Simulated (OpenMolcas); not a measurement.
Run report: Os⁶⁺ complex, multiconfigurational calculation

Os⁶⁺ with 6 ligands (H2O; octahedron, 1.91 Å), with no charges around it. Computed at this level: state-averaged CASSCF, active space 2 electrons in the shell 5d, basis ANO-RCC-VTZP on the metal and ANO-RCC-VDZP on the ligands, DKH2 scalar Hamiltonian, spin-orbit coupling by RASSI with atomic mean-field integrals (OpenMolcas).

## The input
```
&GATEWAY
Coord
19

Os 0.0 0.0 0.0
O 1.910000 0.000000 0.000000
H 2.486978 0.779741 0.000000
H 2.486978 -0.779741 0.000000
O 0.000000 1.910000 0.000000
H 0.000000 2.486978 0.779741
H 0.000000 2.486978 -0.779741
O -1.910000 0.000000 0.000000
H -2.486978 0.779741 0.000000
H -2.486978 -0.779741 0.000000
O 0.000000 -1.910000 0.000000
H 0.000000 -2.486978 0.779741
H 0.000000 -2.486978 -0.779741
O 0.000000 0.000000 1.910000
H 0.779741 0.000000 2.486978
H -0.779741 0.000000 2.486978
O 0.000000 0.000000 -1.910000
H 0.779741 0.000000 -2.486978
H -0.779741 0.000000 -2.486978
Basis=Os.ANO-RCC-VTZP,H.ANO-RCC-VDZP,O.ANO-RCC-VDZP
Group=XYZ
NoMove
AngMom=0.0 0.0 0.0
AMFI
RICD
&SEWARD
&RASSCF
FileOrb=start.orb
Symmetry=1
Spin=3
nActEl=2 0 0
Inactive=30 34
Ras2=5 0
CIRoot=10 10 1
SDav=10
CIMx=300
Iter=150 100
PrWF=0.3
OrbListing=Nothing
MaxOrb=1
LevShft=1.0
>>> COPY $Project.JobIph JOB001
&RASSCF
FileOrb=start.orb
Symmetry=1
Spin=1
nActEl=2 0 0
Inactive=30 34
Ras2=5 0
CIRoot=15 15 1
SDav=15
CIMx=300
Iter=150 100
PrWF=0.3
OrbListing=Nothing
MaxOrb=0
LevShft=1.0
>>> COPY $Project.JobIph JOB002
&RASSI
NrOfJobIphs=2 10 15
1 2 3 4 5 6 7 8 9 10
1 2 3 4 5 6 7 8 9 10 11 12 13 14 15
IphNames
JOB001
JOB002
EJob
SpinOrbit
DIPRint=1.0
SOCoupling=1000.0
Subsets=2
Property=9
'ANGMOM' 1 'ANGMOM' 2 'ANGMOM' 3 'MLTPL  1' 1 'MLTPL  1' 2 'MLTPL  1' 3
'AMFI' 1 'AMFI' 2 'AMFI' 3
SOProperty=3
'ANGMOM' 1 'ANGMOM' 2 'ANGMOM' 3
```

The file start.orb holds starting orbitals from an earlier step. A driver script formed the levels outside the program, from RASSI's spin-orbit matrix and the active-space energies, averaged over the components of each term or state.

Hardware: 1 thread of AMD EPYC (Zen 3), 16 GiB of memory available, shared host.

Launched with:
```bash
OMP_NUM_THREADS=1 MOLCAS_MEM=3686 MOLCAS_PROJECT=a pymolcas a.inp > a.log  # once for each step of the input, in one work folder
```

## The program's output (extracts)
```
--- SEWARD ---
Basis set label: OS.ANO-RCC...8S7P5D3F2G1H.

      Electronic valence basis set:
      ------------------
      Associated Effective Charge  76.000000 au
      Associated Actual Charge     76.000000 au
      Nuclear Model: Point charge

      Shell  nPrim  nBasis  Cartesian Spherical Contaminant
         s      24       8        X
         p      21       7        X
         d      15       5                 X
         f      11       3                 X
         g       4       2                 X
         h       2       1                 X
                  Relativistic Douglas-Kroll-Hess integrals:
                    - DKH order of Hamiltonian: 2
                    - DKH order of Properties : 0
                  Atomic mean-field integrals
--- RASSCF ---
Wave function specifications:
      -----------------------------

      Number of closed shell electrons         128
      Number of electrons in active shells       2
      Max number of holes in RAS1 space          0
      Max nr of electrons in RAS3 space          0
      Number of inactive orbitals               64
      Number of active orbitals                  5
      Number of secondary orbitals             179
      Spin quantum number                      1.0
      State symmetry                             1
Orbital specifications:
      -----------------------

      Symmetry species                           1   2
                                                ag  au
      Frozen orbitals                            0   0
      Inactive orbitals                         30  34
      Active orbitals                            5   0
      RAS1 orbitals                              0   0
      RAS2 orbitals                              5   0
      RAS3 orbitals                              0   0
      Secondary orbitals                        88  91
      Deleted orbitals                           0   0
      Number of basis functions                123 125
      Number of CSFs                            10
      Number of root(s) required                10
      Iter CI   SX   CI       RASSCF       Energy    max ROT     max BLB   max BLB  Level Ln srch  Step   QN
          iter iter root      energy       change     param      element    value   shift minimum  type update
 Nr of preliminary CI iterations:   1
      Total energies have been shifted. Add               -17000.00 au
        1   1   14    0  -687.59035043    0.00E+00  -1.32E-01*  27  33 1  4.66E-01*  1.35   0.00    SX    NO
        2   1   15    0  -688.90733545   -1.32E+00*  1.40E-01*  26  35 1 -4.03E-01*  1.06   0.00    SX    NO
        3   1   15    0  -689.46150704   -5.54E-01* -9.62E-02   27  33 1  2.46E-01*  0.81   0.00    SX    NO
        4   1   16    0  -689.64769103   -1.86E-01* -5.34E-02   28  34 1 -8.83E-02*  0.64   0.00    SX    NO
        5   1   15    0  -689.70609089   -5.84E-02* -6.99E-02   28  34 1 -6.46E-02*  0.62   1.80    QN   YES
        6   1   15    0  -689.73604633   -3.00E-02* -3.31E-02   27  33 1 -2.96E-02*  0.58   1.20    QN   YES
        7   1   15    0  -689.74318782   -7.14E-03* -3.07E-02   27  33 1 -2.49E-02*  0.58   1.52    QN   YES
        8   1   14    0  -689.74728650   -4.10E-03* -2.38E-02   27  33 1 -2.05E-02*  0.58   1.85    LS   YES
        9   1   14    0  -689.74838691   -1.10E-03*  1.16E-02   27  33 1 -1.77E-02*  0.58   1.10    QN   YES
       10   1   14    0  -689.74958161   -1.19E-03*  6.67E-03   22  60 1 -7.72E-03*  0.58   1.59    LS   YES
       11   1   13    0  -689.74977209   -1.90E-04*  2.79E-03   22  60 1 -5.89E-03*  0.58   1.03    QN   YES
       12   1   12    0  -689.74989085   -1.19E-04*  4.88E-04   22  67 1  9.72E-04*  0.58   1.03    QN   YES
       13   1   11    0  -689.74990037   -9.52E-06*  1.85E-04   22  45 1  3.46E-04*  0.58   1.29    QN   YES
       14   1    9    0  -689.74990142   -1.05E-06* -4.59E-05   22  45 1  1.04E-04*  0.58   1.11    QN   YES
       15   1    8    0  -689.74990149   -6.97E-08*  2.98E-05   29  42 2  3.95E-05   0.58   1.44    QN   YES
       16   1    6    0  -689.74990151   -1.52E-08* -8.60E-06   24  32 1  1.07E-05   0.58   1.14    QN   YES
       17   1    5    0  -689.74990151   -1.17E-09  -5.66E-06   23  31 1  5.51E-06   0.58   1.52    QN   YES
      Convergence after 17 iterations
       18   1    5    0  -689.74990151   -3.17E-10  -5.66E-06   23  31 1  1.90E-06   0.58   1.52    QN   YES
      Natural orbitals and occupation numbers for root  1
      sym 1:   0.996736   0.996736   0.000000   0.003264   0.003264
      Natural orbitals and occupation numbers for root  2
      sym 1:   0.003035   0.996965   0.003035   0.996965  -0.000000
      Natural orbitals and occupation numbers for root  3
      sym 1:   0.996967   0.003033  -0.000000   0.996967   0.003033
::    RASSCF root number  1 Total energy: -17689.91804208
::    RASSCF root number  2 Total energy: -17689.91804208
::    RASSCF root number  3 Total energy: -17689.91804208
::    RASSCF root number  4 Total energy: -17689.72287522
::    RASSCF root number  5 Total energy: -17689.72287522
::    RASSCF root number  6 Total energy: -17689.72287522
::    RASSCF root number  7 Total energy: -17689.68358110
::    RASSCF root number  8 Total energy: -17689.68358110
::    RASSCF root number  9 Total energy: -17689.68358110
::    RASSCF root number 10 Total energy: -17689.52551990
--- RASSCF ---
Wave function specifications:
      -----------------------------

      Number of closed shell electrons         128
      Number of electrons in active shells       2
      Max number of holes in RAS1 space          0
      Max nr of electrons in RAS3 space          0
      Number of inactive orbitals               64
      Number of active orbitals                  5
      Number of secondary orbitals             179
      Spin quantum number                      0.0
      State symmetry                             1
Orbital specifications:
      -----------------------

      Symmetry species                           1   2
                                                ag  au
      Frozen orbitals                            0   0
      Inactive orbitals                         30  34
      Active orbitals                            5   0
      RAS1 orbitals                              0   0
      RAS2 orbitals                              5   0
      RAS3 orbitals                              0   0
      Secondary orbitals                        88  91
      Deleted orbitals                           0   0
      Number of basis functions                123 125
      Number of CSFs                            15
      Number of root(s) required                15
      Iter CI   SX   CI       RASSCF       Energy    max ROT     max BLB   max BLB  Level Ln srch  Step   QN
          iter iter root      energy       change     param      element    value   shift minimum  type update
 Nr of preliminary CI iterations:   1
      Total energies have been shifted. Add               -17000.00 au
        1   1   12    0  -689.70810208    0.00E+00  -4.18E-03   23  33 1  5.03E-03*  0.57   0.00    SX    NO
        2   1   12    0  -689.70834325   -2.41E-04*  1.90E-03   23  33 1  1.85E-03*  0.57   0.00    SX    NO
        3   1   11    0  -689.70838420   -4.09E-05*  7.45E-04   23  33 1  1.09E-03*  0.57   0.00    SX    NO
        4   1   11    0  -689.70839323   -9.03E-06*  4.20E-04   23  33 1  3.39E-04*  0.57   0.00    SX    NO
        5   1   10    0  -689.70839553   -2.31E-06*  3.94E-04   26  34 1  2.33E-04*  0.57   1.94    LS   YES
        6   1    9    0  -689.70839625   -7.14E-07* -1.12E-04   16  36 2  3.53E-04*  0.57   1.01    QN   YES
        7   1    9    0  -689.70839641   -1.69E-07* -6.46E-05   16  36 2 -2.83E-04*  0.57   0.68    QN   YES
        8   1    8    0  -689.70839652   -1.08E-07* -6.07E-05   23  33 1 -9.30E-05   0.57   1.29    QN   YES
        9   1    7    0  -689.70839655   -3.04E-08* -4.99E-05   28  31 1 -2.98E-05   0.57   1.52    QN   YES
       10   1    7    0  -689.70839657   -1.38E-08* -1.84E-05   16  46 2 -2.69E-05   0.57   1.27    QN   YES
       11   1    6    0  -689.70839657   -2.84E-09   9.17E-06   24  45 1  6.56E-06   0.57   1.38    QN   YES
      Convergence after 11 iterations
       12   1    6    0  -689.70839657   -7.09E-10   9.17E-06   26  34 1 -4.58E-06   0.57   1.38    QN   YES
      Natural orbitals and occupation numbers for root  1
      sym 1:   0.000006   0.562214   0.150398   1.287383   0.000000
      Natural orbitals and occupation numbers for root  2
      sym 1:   1.127433   0.021850   0.000000   0.850650   0.000066
      Natural orbitals and occupation numbers for root  3
      sym 1:   0.962164   1.034352   0.000381   0.003103   0.000000
::    RASSCF root number  1 Total energy: -17689.88621190
::    RASSCF root number  2 Total energy: -17689.88621190
::    RASSCF root number  3 Total energy: -17689.88621189
::    RASSCF root number  4 Total energy: -17689.86429752
::    RASSCF root number  5 Total energy: -17689.86429752
::    RASSCF root number  6 Total energy: -17689.82076135
::    RASSCF root number  7 Total energy: -17689.68659855
::    RASSCF root number  8 Total energy: -17689.68659855
::    RASSCF root number  9 Total energy: -17689.68659855
::    RASSCF root number 10 Total energy: -17689.66205852
::    RASSCF root number 11 Total energy: -17689.66205852
::    RASSCF root number 12 Total energy: -17689.66205852
::    RASSCF root number 13 Total energy: -17689.47499866
::    RASSCF root number 14 Total energy: -17689.47499866
::    RASSCF root number 15 Total energy: -17689.42198794
--- RASSI ---
SPIN-FREE ENERGIES:
  (Shifted by EMIN (a.u.) =     -17689.9180420815)

 SF State       Relative EMIN(au)   Rel lowest level(eV)    D:o, cm**(-1)

     1             0.0000000000        0.0000000000              0.0000
     2             0.0000000000        0.0000000000              0.0000
     3             0.0000000000        0.0000000000              0.0000
    11             0.0318301861        0.8661434874           6985.9184
    12             0.0318301861        0.8661434874           6985.9184
    13             0.0318301868        0.8661435077           6985.9185
    14             0.0537445587        1.4624639450          11795.5672
    15             0.0537445587        1.4624639450          11795.5672
    16             0.0972807311        2.6471435489          21350.6526
     4             0.1951668626        5.3107608813          42834.1752
     5             0.1951668626        5.3107608813          42834.1752
     6             0.1951668626        5.3107608813          42834.1752
    17             0.2314435299        6.2978992859          50795.9834
    18             0.2314435299        6.2978992859          50795.9834
    19             0.2314435304        6.2978993008          50795.9835
     9             0.2344609855        6.3800084351          51458.2384
     7             0.2344609855        6.3800084351          51458.2384
     8             0.2344609855        6.3800084351          51458.2384
    20             0.2559835624        6.9656675893          56181.8980
    21             0.2559835624        6.9656675893          56181.8980
    22             0.2559835630        6.9656676052          56181.8981
    10             0.3925221797       10.6810726418          86148.6607
    23             0.4430434231       12.0558257105          97236.7920
    24             0.4430434231       12.0558257105          97236.7920
    25             0.4960541429       13.4983208810         108871.3001
     Dipole printing threshold changed to   1.00000000E+00
Eigenvalues of complex Hamiltonian:
   -----------------------------------
  (Shifted by EMIN (a.u.) =     -17689.9180420815)

 SO State       Relative EMIN(au)   Rel lowest level(eV)    D:o, cm**(-1)

     1            -0.0136227182        0.0000000019              0.0000
     2            -0.0136227183        0.0000000000              0.0000
     3            -0.0136227183        0.0000000006              0.0000
     4            -0.0134798583        0.0038874174             31.3541
     5            -0.0134798584        0.0038874170             31.3541
     6             0.0064438235        0.5460384202           4404.0969
     7             0.0064438235        0.5460384200           4404.0969
     8             0.0064438235        0.5460384201           4404.0969
     9             0.0103167075        0.6514249608           5254.0966
    10             0.0319474470        1.2400273680          10001.4952
    11             0.0319474470        1.2400273687          10001.4952
    12             0.0319474477        1.2400273871          10001.4954
    13             0.0535155434        1.8269251705          14735.1452
    14             0.0535155434        1.8269251701          14735.1452
    15             0.0992465645        3.0713296506          24771.9442
    16             0.1879237978        5.4843600962          44234.3473
    17             0.1910486812        5.5693925056          44920.1800
    18             0.1910486812        5.5693925059          44920.1800
    19             0.1910486812        5.5693925052          44920.1800
    20             0.1974098640        5.7424891082          46316.2982
    21             0.1974098640        5.7424891077          46316.2982
    22             0.1974098640        5.7424891072          46316.2982
    23             0.1977793004        5.7525419837          46397.3801
    24             0.1977793004        5.7525419829          46397.3801
    25             0.2249221402        6.4911362815          52354.5449
    26             0.2249221401        6.4911362790          52354.5449
    27             0.2249221406        6.4911362935          52354.5450
    28             0.2263261180        6.5293404629          52662.6824
    29             0.2299200108        6.6271352697          53451.4507
    30             0.2299200109        6.6271352716          53451.4507
    31             0.2299200109        6.6271352710          53451.4507
    32             0.2424805263        6.9689243068          56208.1652
    33             0.2424805263        6.9689243077          56208.1652
    34             0.2473172561        7.1005384302          57269.7047
    35             0.2473172561        7.1005384296          57269.7047
    36             0.2473172560        7.1005384272          57269.7047
    37             0.2592298395        7.4246963385          59884.2145
    38             0.2592298395        7.4246963394          59884.2145
    39             0.2592298400        7.4246963531          59884.2147
    40             0.3964188103       11.1577984102          89993.7133
    41             0.3964188102       11.1577984096          89993.7133
Weights of the five most important spin-orbit-free states for each spin-orbit state.

 SO State  Total energy (au)           Spin-free states, spin, and weights
 -------------------------------------------------------------------------------------------------------
    1        -0.013623       2 1.0  0.4528    3 1.0  0.3200    1 1.0  0.1502   13 0.0  0.0619   17 0.0  0.0046
    2        -0.013623       1 1.0  0.4446    3 1.0  0.3864    2 1.0  0.0920   11 0.0  0.0468   12 0.0  0.0156
    3        -0.013623       2 1.0  0.3781    1 1.0  0.3282    3 1.0  0.2167   12 0.0  0.0464   11 0.0  0.0161
    4        -0.013480       2 1.0  0.6042    3 1.0  0.2690    1 1.0  0.0780   14 0.0  0.0306    6 1.0  0.0071
    5        -0.013480       1 1.0  0.5561    3 1.0  0.3651   15 0.0  0.0306    2 1.0  0.0299    5 1.0  0.0080
    6         0.006444       3 1.0  0.4832    1 1.0  0.2919    2 1.0  0.2173    4 1.0  0.0020    6 1.0  0.0017
    7         0.006444       2 1.0  0.4094    3 1.0  0.2982    1 1.0  0.2848    5 1.0  0.0020    4 1.0  0.0015
    8         0.006444       1 1.0  0.4157    2 1.0  0.3657    3 1.0  0.2110    6 1.0  0.0018    5 1.0  0.0017
    9         0.010317       1 1.0  0.3125    3 1.0  0.3125    2 1.0  0.3125   16 0.0  0.0547    9 1.0  0.0025
   10         0.031947      12 0.0  0.4795   11 0.0  0.4417    2 1.0  0.0322    1 1.0  0.0236    3 1.0  0.0103
   11         0.031947      11 0.0  0.4794   12 0.0  0.4417    1 1.0  0.0326    3 1.0  0.0316    4 1.0  0.0049
   12         0.031947      13 0.0  0.9211    2 1.0  0.0320    3 1.0  0.0243    1 1.0  0.0099    5 1.0  0.0043
```

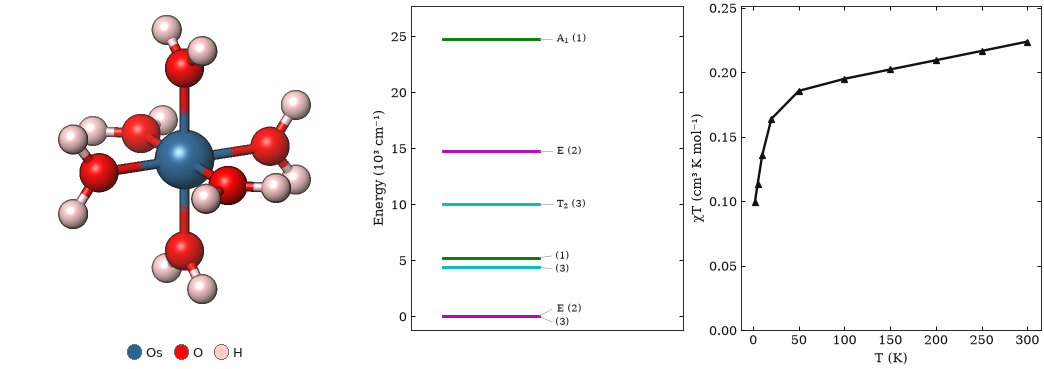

*Os⁶⁺ (5d²) with 6 ligands, H₂O, at 1.91 Å (arrangement: octahedron, Th), and its levels and susceptibility. Labels give the representation in O, Td, D4 or D3 as the site allows (double group for half-integer spin) where it could be assigned and, in brackets, the degeneracy; spin-free states, where drawn, share the zero of the spin-orbit levels. Powder susceptibility by Van Vleck's formula.*

The ground level is 3-fold degenerate, 93 % from states of spin multiplicity 3. The next level lies at 31 cm⁻¹ (E). χT is 0.0996 cm³ K mol⁻¹ at 2 K and 0.224 at 300 K, an effective moment of 1.34 μB. The active orbitals hold 66 to 72 % metal character (Löwdin), and the Mulliken charge of the metal is +3.16.

## Results in brief

- outcome: converged
- energy of the lowest spin-free term: −17689.91804 hartree
- energy of the lowest spin-orbit level: −17689.93166 hartree
- largest spread among components of a term: 0.0 cm⁻¹
- wall time: 1.7 min
- peak memory: 0.69 GiB

## Remarks

Without dynamic correlation the splittings between terms come out too large, often by 20 to 50 %. Limits: covalent bonds, ligand orbitals missing from the active space; distances are set from ionic radii, not optimised.
